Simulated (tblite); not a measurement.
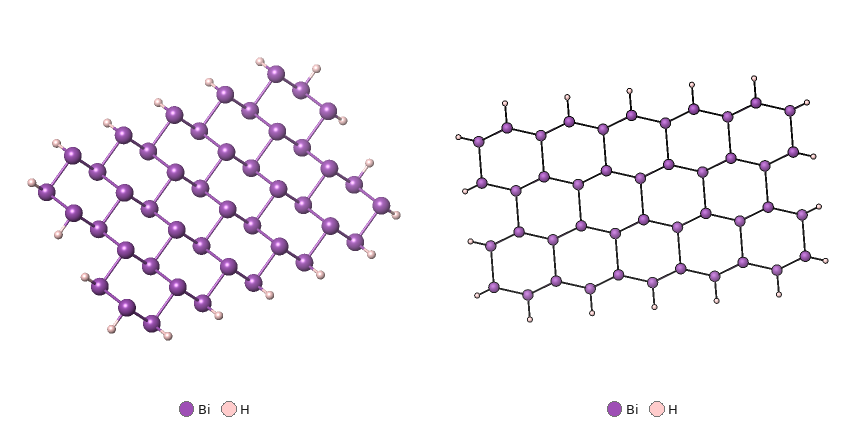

Two views of one molecule.

Geometry: a distorted geometry made from a computed force field structure, not a minimum.

Description:

Formula Bi44H18.

Cost: the GFN2-xTB geometry optimisation behind this (62 atoms in its input) needed 6.1 s on 8 threads of Intel Xeon 6975P-C, with a peak memory of 0.13 GiB. The host was shared with other jobs, which can slow a run.
